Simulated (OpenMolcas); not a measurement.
**CH₅As: excited-state calculation (part 2 of 2)**

Continued. System: CH₅As. Method: CASPT2/ANO-RCC-VDZ, DKH2 (OpenMolcas 26.06). The geometry comes from this level: GFN2-xTB.

Geometry of the input (Å):
```
As 0.4701  0.7898  0.9056
H  1.6949  0.8462  0.0382
H  -0.1352  1.8900  0.0810
C  -0.3821  -0.6661  -0.1196
H  0.1070  -1.6107  0.1173
H  -0.3252  -0.5002  -1.1933
H  -1.4295  -0.7490  0.1707
```

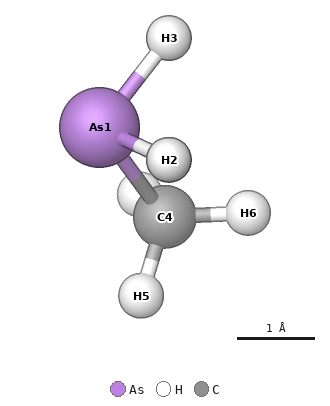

**Figure 1.** The structure (ball-and-stick view, seen at an oblique angle; atoms are numbered from 1 in the order of the input).

### Log, continued
```
                   AS1      H2       H3       C4       H5       H6       H7
      Nuclear     33.0000   1.0000   1.0000   6.0000   1.0000   1.0000   1.0000
      Electronic -32.9103  -1.0066  -1.0065  -6.4599  -0.8695  -0.8777  -0.8695

      Total        0.0897  -0.0066  -0.0065  -0.4599   0.1305   0.1223   0.1305
--

      Natural Bond Order analysis for root number:  1

++    Natural Bond Order analysis
      ---------------------------
      Based on LoProp computed density
      -------------------------------------------------------------------------------------
      Atom A       Atom B       Bond Order
      -------------------------------------------------------------------------------------
      NBO located      0.998 non-bonded electrons on atom AS1
      NBO located      0.999 non-bonded electrons on atom AS1
      NBO located      0.999 non-bonded electrons on atom AS1
      NBO located      1.001 non-bonded electrons on atom AS1
      NBO located      1.000 non-bonded electrons on atom AS1
      NBO located      1.000 non-bonded electrons on atom AS1
      NBO located      1.000 non-bonded electrons on atom AS1
      NBO located      1.000 non-bonded electrons on atom AS1
      NBO located      1.000 non-bonded electrons on atom AS1
      NBO located      1.000 non-bonded electrons on atom AS1
      NBO located      1.000 non-bonded electrons on atom AS1
      NBO located      1.000 non-bonded electrons on atom AS1
      NBO located      1.000 non-bonded electrons on atom AS1
      NBO located      1.000 non-bonded electrons on atom AS1
      NBO located      1.000 non-bonded electrons on atom C4
      The remaining    8.794 electrons are to be considered as diffuse
--

--

      Von Neumann Entropy (Root   2) =  1.00000

      Mulliken population analysis for root number:  2
      -----------------------------------------------

++    Molecular charges:
      ------------------

      Mulliken charges per centre
      ---------------------------

                AS1     H2      H3      C4      H5      H6      H7
      Total   32.0358  1.3864  1.3862  6.3514  0.9248  0.9922  0.9232

      N-E      0.9642 -0.3864 -0.3862 -0.3514  0.0752  0.0078  0.0768

      Total electronic charge=   44.000000

      Total            charge=   -0.000000
--

      Expectation values of various properties for root number:  2
      -----------------------------------------------------------

++    Molecular properties:
      ---------------------

      Charge (e):
                      =   -0.0000
      Dipole Moment (debye):
      Origin of the operator (angstrom)=    0.3322    0.5552    0.7136
                   X=  6.9207E-01               Y=  1.1501E+00               Z=  1.6561E+00           Total=  2.1317E+00
      Quadrupole Moment (debye*angstrom):
      Origin of the operator (angstrom)=    0.3322    0.5552    0.7136
                  XX= -3.7580E+01              XY=  1.9595E+00              XZ=  1.7132E+00              YY= -3.5436E+01
                  YZ=  2.9419E+00              ZZ= -3.6741E+01
      In traceless form (debye*angstrom)
                  XX= -1.4912E+00              XY=  2.9393E+00              XZ=  2.5699E+00              YY=  1.7246E+00
                  YZ=  4.4129E+00              ZZ= -2.3334E-01
--

      LoProp population analysis for root number:  2
      -----------------------------------------------

++    LoProp analysis:
      ----------------

++    Static properties:
      ------------------

      LoProp Charges per center

                   AS1      H2       H3       C4       H5       H6       H7
      Nuclear     33.0000   1.0000   1.0000   6.0000   1.0000   1.0000   1.0000
      Electronic -32.2982  -1.2166  -1.2167  -6.4310  -0.9408  -0.9563  -0.9404

      Total        0.7018  -0.2166  -0.2167  -0.4310   0.0592   0.0437   0.0596
--

      Natural Bond Order analysis for root number:  2

++    Natural Bond Order analysis
      ---------------------------
      Based on LoProp computed density
      -------------------------------------------------------------------------------------
      Atom A       Atom B       Bond Order
      -------------------------------------------------------------------------------------
      NBO located      0.966 non-bonded electrons on atom AS1
      NBO located      0.998 non-bonded electrons on atom AS1
      NBO located      0.998 non-bonded electrons on atom AS1
      NBO located      0.999 non-bonded electrons on atom AS1
      NBO located      0.999 non-bonded electrons on atom AS1
      NBO located      1.000 non-bonded electrons on atom AS1
      NBO located      0.999 non-bonded electrons on atom AS1
      NBO located      1.000 non-bonded electrons on atom AS1
      NBO located      1.000 non-bonded electrons on atom AS1
      NBO located      1.000 non-bonded electrons on atom AS1
      NBO located      1.000 non-bonded electrons on atom AS1
      NBO located      1.000 non-bonded electrons on atom AS1
      NBO located      1.000 non-bonded electrons on atom AS1
      NBO located      1.000 non-bonded electrons on atom AS1
      NBO located      0.995 non-bonded electrons on atom C4
      The remaining    7.377 electrons are to be considered as diffuse
--

--

      Average orbitals are written to the RASORB file
      Natural orbitals for root   1 are written to the RASORB.1 file
      Natural orbitals for root   2 are written to the RASORB.2 file
      Spin density orbitals for root   1 are written to the SPDORB.1 file
      Spin density orbitals for root   2 are written to the SPDORB.2 file

--- Stop Module: rasscf /rc=_RC_ALL_IS_WELL_ ---
           step4.SpdOrb.1 step4.SpdOrb.2 xmldump
--- Module rasscf spent 1 second ---

--- Start Module: caspt2 ---

                                              &CASPT2

                       available to each process: 1.9 GB of memory, 1 thread

++    Wave function specifications:
      -----------------------------

      Number of closed shell electrons          12
      Number of electrons in active shells       2
      Max number of holes in RAS1 space          0
      Max number of electrons in RAS3 space      0
      Number of inactive orbitals                6
      Number of active orbitals                  2
      Number of secondary orbitals              18
      Spin quantum number                      0.0
      State symmetry                             1
      Number of CSFs                             3
      Number of CASSCF root(s) available         2
      CASPT2 state passed to geometry opt.       2
      A file JOBMIX will be created
      This is a MULTI-STATE CASSCF reference
      Number of CI roots used                    2
      These are:                                 1   2
      Off-diagonal elements of Heff are computed
--

++    Orbital specifications:
      -----------------------

      Symmetry species                           1
                                                 a
      Frozen orbitals                           15
      Inactive orbitals                          6
      Active orbitals                            2
      Secondary orbitals                        18
      Deleted orbitals                           0
      Number of basis functions                 41
--

++    CASPT2 specifications:
      ----------------------

      Type of calculation                        MS-CASPT2
      Fock operator                              state-specific
      IPEA shift                                 0.00
      Real shift                                 0.00
      Imaginary shift                            0.00
      Sigma^1 regularizer                        0.20
      The input orbitals will be transformed to quasi-canonical
--

--------------------------------------------------------------------------------
 Estimated memory requirements:
  POLY3 :                   250070
  RHS:                      255459
  SIGMA :                   258208
  PRPCTL:                        0
 Available workspace:    232490908

++ CASPT2 computation for group   1

********************************************************************************
 Multi-State initialization phase begins for group   1
--------------------------------------------------------------------------------
********************************************************************************
 Compute H0 matrices for state    1
--------------------------------------------------------------------------------
--------------------------------------------------------------------------------
 H0 matrices have been computed.

********************************************************************************
  CASPT2 EQUATION SOLUTION
--------------------------------------------------------------------------------

  Total nr of CASPT2 parameters:
   Before reduction:       12870
   After  reduction:       11748

 Variance of |WF0>:       0.3491760255

 The contributions to the second order correlation energy in atomic units.
-----------------------------------------------------------------------------------------------------------------------------
  IT.      VJTU        VJTI        ATVX        AIVX        VJAI        BVAT        BJAT        BJAI        TOTAL       RNORM
-----------------------------------------------------------------------------------------------------------------------------
   1    -0.000178   -0.000467   -0.001892   -0.005012   -0.006100   -0.004624   -0.020604   -0.109865   -0.148742    0.000673
   2    -0.000178   -0.000468   -0.001888   -0.005005   -0.006103   -0.004626   -0.020611   -0.109874   -0.148754    0.000052
   3    -0.000178   -0.000468   -0.001888   -0.005005   -0.006104   -0.004626   -0.020613   -0.109877   -0.148758    0.000003
-----------------------------------------------------------------------------------------------------------------------------

  FINAL CASPT2 RESULT:

      Reference energy:       -2299.6715958767
      E2 (Non-variational):      -0.1487581569
      Shift correction:          -0.0001522330
      E2 (Variational):          -0.1489103899
      Total energy:           -2299.8205062665
      Residual norm:              0.0000002524
      Reference weight:           0.93338

      Contributions to the CASPT2 correlation energy
      Active & Virtual Only:         -0.0065139325
      One Inactive Excited:          -0.0257955575
      Two Inactive Excited:          -0.1164486669

++ Denominators, etc.
--------------------------------------------------------------------------------------------------------------
 Report on small energy denominators, large coefficients, and large energy contributions.
CASE  SYMM ACTIVE-MIX  NON-ACTIVE INDICES          DENOMINATOR     RHS VALUE       COEFFICIENT     CONTRIBUTION
VJTU     1  Mu1.0001  In1.018                       0.16262882     -0.00000000      0.00000000     -0.00000000
VJTU     1  Mu1.0001  In1.019                       0.16146845      0.00000000     -0.00000001     -0.00000000
VJTU     1  Mu1.0001  In1.020                       0.04721562      0.00000000      0.00000000      0.00000000
VJTU     1  Mu1.0001  In1.021                       0.03235023     -0.00000000      0.00000007     -0.00000000
ATVX     1  Mu1.0001  Se1.030                       0.64313432      0.02142534     -0.02793263     -0.00059847
AIVX     1  Mu1.0001  In1.021 Se1.031               0.83259230     -0.02403995      0.02558596     -0.00061509
BJAIP    1  Se1.040 In1.018 Se1.040 In1.018         3.18000984      0.08044746     -0.02527588     -0.00203338
BJAIP    1  Se1.039 In1.019 Se1.039 In1.019         3.16234066      0.09098941     -0.02875625     -0.00261651
BJAIP    1  Se1.031 In1.021 Se1.031 In1.021         1.66588032      0.04719559     -0.02796932     -0.00132003
--

   (Skipping property calculation,
    use PROP keyword to activate)
--

++ CASPT2 computation for group   2

********************************************************************************
 Multi-State initialization phase begins for group   2
--------------------------------------------------------------------------------
********************************************************************************
 Compute H0 matrices for state    2
--------------------------------------------------------------------------------
--------------------------------------------------------------------------------
 H0 matrices have been computed.

********************************************************************************
  CASPT2 EQUATION SOLUTION
--------------------------------------------------------------------------------

  Total nr of CASPT2 parameters:
   Before reduction:       12870
   After  reduction:       11742

 Variance of |WF0>:       0.3521549239

 The contributions to the second order correlation energy in atomic units.
-----------------------------------------------------------------------------------------------------------------------------
  IT.      VJTU        VJTI        ATVX        AIVX        VJAI        BVAT        BJAT        BJAI        TOTAL       RNORM
-----------------------------------------------------------------------------------------------------------------------------
   1    -0.000416   -0.000820   -0.003162   -0.009606   -0.014311   -0.002230   -0.021794   -0.110086   -0.162426    0.001204
   2    -0.000417   -0.000824   -0.003171   -0.009629   -0.014345   -0.002236   -0.021833   -0.110113   -0.162569    0.000077
   3    -0.000417   -0.000824   -0.003172   -0.009630   -0.014345   -0.002237   -0.021833   -0.110114   -0.162571    0.000007
-----------------------------------------------------------------------------------------------------------------------------

  FINAL CASPT2 RESULT:

      Reference energy:       -2299.4287794509
      E2 (Non-variational):      -0.1625704035
      Shift correction:          -0.0006817943
      E2 (Variational):          -0.1632521978
      Total energy:           -2299.5920316487
      Residual norm:              0.0000004047
      Reference weight:           0.91527

      Contributions to the CASPT2 correlation energy
      Active & Virtual Only:         -0.0054087824
      One Inactive Excited:          -0.0318794464
      Two Inactive Excited:          -0.1252821747

++ Denominators, etc.
--------------------------------------------------------------------------------------------------------------
 Report on small energy denominators, large coefficients, and large energy contributions.
CASE  SYMM ACTIVE-MIX  NON-ACTIVE INDICES          DENOMINATOR     RHS VALUE       COEFFICIENT     CONTRIBUTION
VJTU     1  Mu1.0001  In1.018                       0.29573393     -0.00000069      0.00000596     -0.00000000
VJTU     1  Mu1.0001  In1.019                       0.28910777     -0.00009624     -0.00377281      0.00000036
VJTU     1  Mu1.0001  In1.020                       0.21133993      0.00000210     -0.00002681     -0.00000000
VJTU     1  Mu1.0001  In1.021                       0.20083301      0.00004549     -0.00199099     -0.00000009
ATVX     1  Mu1.0001  Se1.024                       0.09336567     -0.00020620      0.00136298     -0.00000028
ATVX     1  Mu1.0001  Se1.025                       0.11328443     -0.00000367      0.00002401     -0.00000000
ATVX     1  Mu1.0001  Se1.026                       0.16556328     -0.00025424      0.00288380     -0.00000073
ATVX     1  Mu1.0002  Se1.026                       0.46561024     -0.02274231      0.04157382     -0.00094548
ATVX     1  Mu1.0001  Se1.027                       0.16796472      0.00040850     -0.01179472     -0.00000482
ATVX     1  Mu1.0001  Se1.028                       0.16923357     -0.00000397      0.00002373     -0.00000000
ATVX     1  Mu1.0001  Se1.029                       0.28588166      0.00000395     -0.00001381     -0.00000000
ATVX     1  Mu1.0001  Se1.030                       0.28674933      0.00003876     -0.00008125     -0.00000000
ATVX     1  Mu1.0002  Se1.030                       0.58679630     -0.02751194      0.04122808     -0.00113426
AIVX     1  Mu1.0001  In1.021 Se1.024               0.29419833      0.00237644     -0.00684007     -0.00001626
AIVX     1  Mu1.0001  In1.020 Se1.025               0.32462400      0.01014034     -0.02747969     -0.00027865
AIVX     1  Mu1.0001  In1.019 Se1.027               0.45707214      0.01251906     -0.02504854     -0.00031358
AIVX     1  Mu1.0003  In1.021 Se1.031               0.82494240      0.02356035     -0.02567539     -0.00060492
BVATP    1  Mu1.0001  Se1.028 Se1.025               0.58256460     -0.01759036      0.02860707     -0.00050321
BJAIP    1  Se1.039 In1.019 Se1.039 In1.019         3.15671688      0.08720778     -0.02763261     -0.00240978
BJAIP    1  Se1.025 In1.020 Se1.025 In1.020         1.24934121      0.03828081     -0.03028296     -0.00115926
BJAIP    1  Se1.031 In1.021 Se1.031 In1.021         1.64988408      0.04228000     -0.02527196     -0.00106850
--

   (Skipping property calculation,
    use PROP keyword to activate)
--

  Total CASPT2 energies:
::    CASPT2 Root  1     Total energy:  -2299.82050627
::    CASPT2 Root  2     Total energy:  -2299.59203165

++ Multi-State CASPT2 section:
********************************************************************************
  MULTI-STATE CASPT2 SECTION
--------------------------------------------------------------------------------

  Output diagonal energies have been shifted. Add    2299.0000000000000

  Effective Hamiltonian matrix (Symmetric):

                1               2
   1     -4598.82050627
   2         0.00009300  -4598.59203165

       Total MS-CASPT2 energies:
::    MS-CASPT2 Root  1     Total energy:  -2299.82050630
::    MS-CASPT2 Root  2     Total energy:  -2299.59203161

       Eigenvectors:
            0.99999992      0.00040707
           -0.00040707      0.99999992

--

  THE ORIGINAL CI ARRAYS ARE NOW MIXED AS LINEAR
  COMBINATIONS, GIVEN BY THE EIGENVECTORS.
  A NEW JOBIPH FILE NAMED 'JOBMIX' IS PREPARED.
********************************************************************************

++ Mixed CI coefficients:
  The CI coefficients for the MIXED state nr.   1
--------------------------------------------------------------------------------
 CI COEFFICIENTS LARGER THAN  5.00E-02
  Occupation of active orbitals, and spin coupling
  of open shells. (u,d: Spin up or down).
  SGUGA info is (Midvert:IsyUp:UpperWalk/LowerWalk)
        Conf  SGUGA info        Occupation    Coefficient         Weight
           1  ( 1:1:   1/   1)   20              0.999799       0.999599

  The CI coefficients for the MIXED state nr.   2
--------------------------------------------------------------------------------
 CI COEFFICIENTS LARGER THAN  5.00E-02
  Occupation of active orbitals, and spin coupling
  of open shells. (u,d: Spin up or down).
  SGUGA info is (Midvert:IsyUp:UpperWalk/LowerWalk)
        Conf  SGUGA info        Occupation    Coefficient         Weight
           2  ( 2:1:   1/   1)   ud              1.000000       1.000000

--

--- Stop Module: caspt2 /rc=_RC_ALL_IS_WELL_ ---

.##################.
.# Happy landing! #.
.##################.

    Timing: Wall=3.92 User=3.26 System=0.65
```

### Summary

```tsv
quantity	value
outcome	converged
total energy	−2299.820506 hartree
CASSCF energy	−2299.671596 hartree
basis functions	41
wall time	4.2 s
peak memory	0.41 GiB
```

### Remarks

Settings noted for this run: lsh set to 1.5 (from default).

Hardware: one thread of Arm Neoverse V1. The host was shared with other jobs.
